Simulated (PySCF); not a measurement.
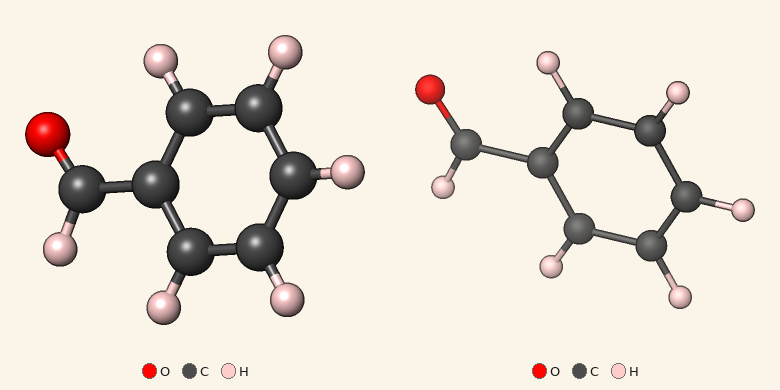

Source: calculation with PySCF.

Both panels show the same species.

Describe the molecule.

The molecule is C7H6O. Its SMILES string is `O=Cc1ccccc1`. Independent rings (smallest set): 1 of 6 members, 1 of them aromatic. Among its groups: aldehyde. This geometry has Cs symmetry. All atoms lie on one plane. Coordination: 7 C trigonal planar.

The PBE0-D3(BJ)/def2-SVP geometry optimisation behind this (14 atoms in its input) needed 31 s of wall time on one thread (processor not recorded).
